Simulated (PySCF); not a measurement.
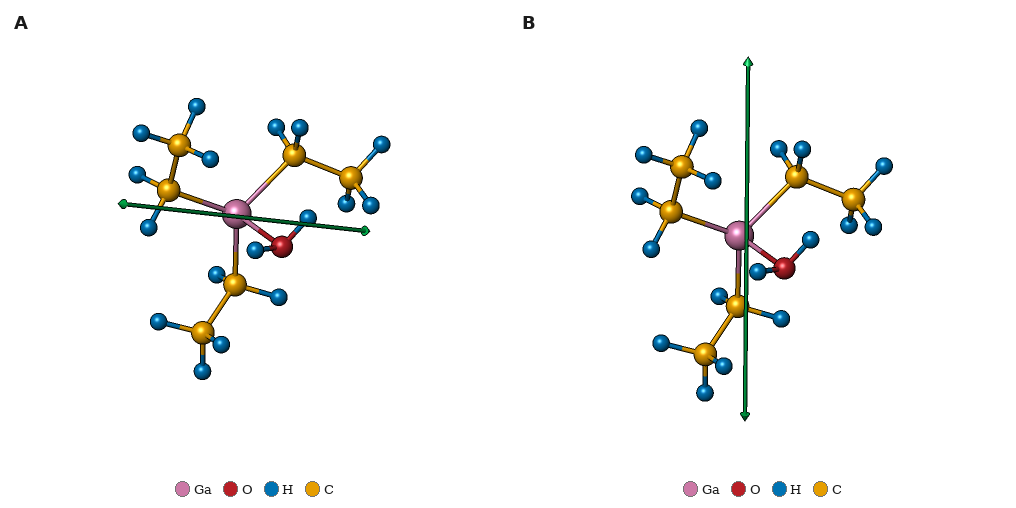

The double arrows show the directions of two transition dipoles from the ground state (lengths mean nothing). The geometry was computed by an optimisation with PBE0-D3(BJ)/def2-SVP. No frequency run is at hand to confirm it as a minimum. Properties computed with TDDFT PBE0/def2-SVPD, vertical, gas phase, core orbitals frozen in the response (PySCF 2.14.0).

One belongs to singlet state 3 and one to singlet state 7. Which is which?

Answer. A: state 7, 6.53 eV (190 nm), oscillator strength 0.016, mainly HOMO → LUMO+3 (weight 0.87).
B: state 3, 5.90 eV (210 nm), oscillator strength 0.024, mainly HOMO → LUMO+1 (weight 0.96).

The TDDFT PBE0/def2-SVPD run behind this (25 atoms in its input) took 66 s of wall time on 2 threads of Intel Xeon 6975P-C, with a peak memory of 2 GiB. The host was shared, so the time is rough.
